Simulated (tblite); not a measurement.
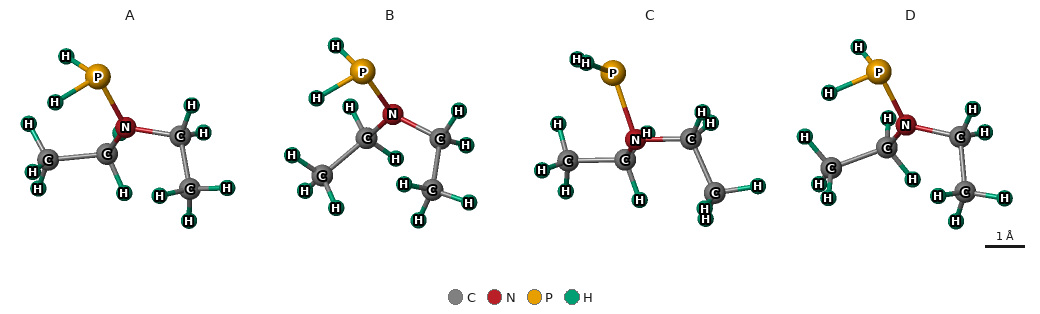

4 geometries from one relaxation of C4H12NP, in shuffled order. Style: ball-and-stick. Shown at a tilt.

Method: tblite 0.8.0, GFN2-xTB geometry optimisation, gas phase. 

Put them in the order of the run, from the start to the converged end.

C, A, D, B. They are steps 0, 59, 125, 198, at +152.9 kJ/mol, +17.4 kJ/mol, +6.21 kJ/mol relative to the last. After 198 geometry steps the energy has fallen by 152.9 kJ/mol. The atom that moves furthest after the best rigid fit is an H atom (1.70 Å). By element the largest moves are H 1.70 Å, N 0.99 Å, C 0.70 Å, P 0.40 Å. Near-neighbour distances that change, for instance: N–P 1.807 → 1.688 Å, C–H 1.132 → 1.087 Å, H–P 1.458 → 1.416 Å, H–P 1.437 → 1.405 Å. Among the angles between lasting bonds that change: N–P–H 113.1° → 95.6°, H–P–H 106.4° → 90.4°, P–N–C 109.8° → 121.7°. Groups turn about C–C by about 25°. Cost: 1.2 s on 1 thread of Arm Neoverse V1, with other jobs on the host.
